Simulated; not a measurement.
The crystal is C3N4 (graphitic carbon nitride, triazine, flat).

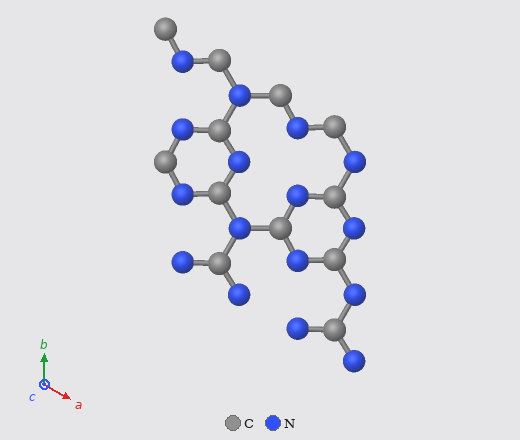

The structure (carbon grey, nitrogen blue). 2×2×1 cells are drawn.

The cell holds 7 atoms: 3 C and 4 N. Cell: a = 4.782 Å, b = 4.782 Å, c = 23.200 Å, α = 90.0°, β = 90.0°, γ = 120.0°. Vacuum lies along c.

```xyz
7
Lattice="4.7817 0.0000 0.0000 -2.3908 4.1410 0.0000 0.0000 0.0000 23.2000" Properties=species:S:1:pos:R:3
C    -1.1242    3.4920   11.6000
C     2.3908    1.2981   11.6000
C     1.1242    3.4920   11.6000
N     1.2203    0.6758   11.6000
N     0.0000    2.7894   11.6000
N     3.5614    0.6758   11.6000
N     2.3908    2.7607   11.6000
```

The structure was relaxed with PBE. The runs that relaxed it are not among those shown.

Gaps computed with an electronic-structure code without a self-energy: PBE 1.64 eV, HSE06 3.24 eV and PBE0 4.01 eV.

**Question.** Estimate the G0W0@PBE gap with 3×3×1 mesh, 546 empty bands, screening to 65 eV, PAW set soft_1 files.

About 4.21 eV: on its mesh the run moves the gap from 1.64 eV by +2.57 eV. Among the scalar-relativistic levels given, PBE0 is nearest (−0.20 eV). Bands and cutoff are finite, so the gap is not at the basis limit. The miss can reach some tenths of an eV and take either sign; the mesh is an error of its own. The mesh in the plane is coarse for a sheet; gap and any exciton binding can still move on denser ones.

Measured cost of this study's runs, whether or not they are used above (C3N4, 7 atoms, cutoff 420 eV), all on 4 threads of Arm Neoverse V1, shared host:

| run | level | k-mesh | empty bands | screening cutoff | frequencies | wall time |
| --- | --- | --- | --- | --- | --- | --- |
| SCF and bands | PBE | 6×6×1 | – | – | – | 6 s |
| G0W0 | PBE | 3×3×1 | 546 | 65 eV | contour deformation | 1.8 min |
| SCF and bands | HSE06 | 3×3×1 | – | – | – | 42 s |
| SCF and bands | PBE0 | 3×3×1 | – | – | – | 39 s |

[Paths, hosts, dates, memory and timing lines, banners, echoed tables and standing remarks are left out of the program output.]

[Logs are printed without paths, hosts, clocks, repeated set-up lines and the standing remarks that a program may print on its own settings, such as how far it seeks lower states.]

[Runs of the session that timed out or met a known fault of the program may be left out.]

[Cells called generated may have been cut or substituted from an entry of the Crystallography Open Database or the Materials Project.]

[Hosts, paths, dates, database ids (printed as entryN), source tags and the programs' standing remarks are cut or masked in the printed files.]
